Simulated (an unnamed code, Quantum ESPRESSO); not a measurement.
# 1T-HfSSe, 1 layer against a metal electrode: the electrode's level over the Fermi level at a withheld member of a series

**Set-up.** Quantum ESPRESSO 7.5, PBE, GBRV ultrasoft. The slab is relaxed neutral under PBE-D3(BJ), then held. ESM with bc3: vacuum below and a metal electrode about 6 Å above the top atoms. Fermi-Dirac smearing of 0.004 Ry and a dense mesh. Charges are set per cell from the starting area. The series steps the charge of the slab (positive: electrons removed).

```tsv
charge of the slab	electrode's level over the Fermi level (eV)
1 ×10¹³ e/cm²	6.729
2 ×10¹³ e/cm²	7.764
4.5 ×10¹³ e/cm²	10.313
6 ×10¹³ e/cm²	11.842
7 ×10¹³ e/cm²	12.865
8 ×10¹³ e/cm²	13.892
```

**Question.** What is the electrode's level over the Fermi level at 3 ×10¹³ e/cm²?

**Worked estimate.** The rows at 2 ×10¹³ e/cm² and 4.5 ×10¹³ e/cm² give a slope of (10.313 − (7.764))/(4.5 − (2)) = 1.02, so a straight line gives 8.784 eV. A parabola through these and the row at 1 ×10¹³ e/cm² gives 8.790 eV.

What the calculation gave: 8.787 eV. The line misses by −0.003 and the parabola by +0.003 eV. Both misses are under 5 % of the step from the nearer row.

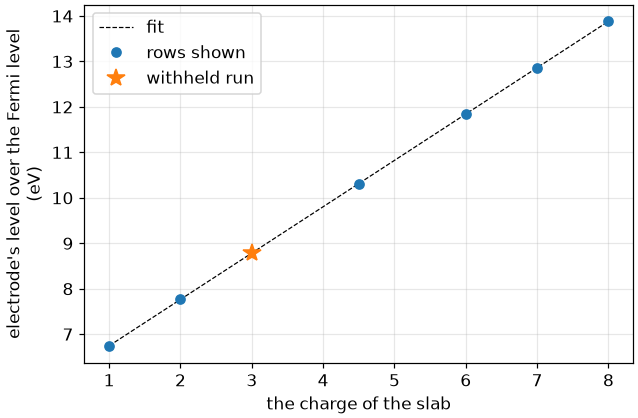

The rows shown, the fit and the withheld run.

Caveats: Vacuum fills the gap; ions don't answer the charge; added electrons can spill towards the electrode at the most negative charges. Charges count on the starting cell, which the relaxation changed by some per cent. Members without a usable value, or on the other side of zero field or charge, are not listed.

Wall times in the study that this comes from, which may hold more runs than are used here (Quantum ESPRESSO's pw.x, SCF, PBE, HfSeS, 3 atoms, k-mesh 24×24×1, cutoff 40 Ry): 10 runs, 65 s to 1.8 min each, on 4 MPI ranks of AMD EPYC 7R13 (Zen 3), shared host.

[Logs are printed without paths, hosts, clocks, repeated set-up lines and the standing remarks that a program may print on its own settings, such as how far it seeks lower states.]
